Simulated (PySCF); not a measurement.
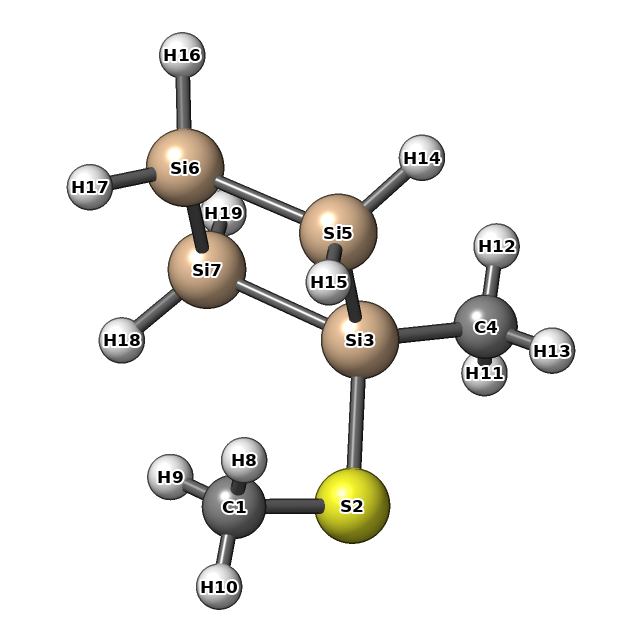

The thickness of each stick grows with its Mayer bond order. The computed structure is the end point of a GFN2-xTB optimisation. No frequency run is at hand to confirm it as a minimum. Computed with PBE0/pcSseg-1 (PySCF 2.14.0).

List the Mayer bond orders of C1–S2, S2–Si3, Si3–C4, Si3–Si5, Si3–Si7, Si5–Si6, Si6–Si7 (bonds between heavy atoms, one of each equivalent set). Atoms whose distances differ by more than 0.02 Å in this geometry are listed apart.

| bond | Mayer order | length (Å) |
| --- | --- | --- |
| C1–S2 | 1.00 | 1.813 |
| S2–Si3 | 0.95 | 2.184 |
| Si3–C4 | 0.98 | 1.903 |
| Si3–Si5 | 0.81 | 2.385 |
| Si3–Si7 | 0.80 | 2.385 |
| Si5–Si6 | 0.85 | 2.357 |
| Si6–Si7 | 0.86 | 2.357 |

The geometry is semi-empirical. Around Si such bond lengths and angles can be off by a tenth of an ångström or more and by several degrees, and values that hang on the shape move with them.

Cost: the PBE0/pcSseg-1 NMR shielding run behind this (19 atoms in its input) needed 81 s of wall time on one thread of Arm Neoverse N1, with a peak memory of 1 GiB. The host was shared with other jobs.
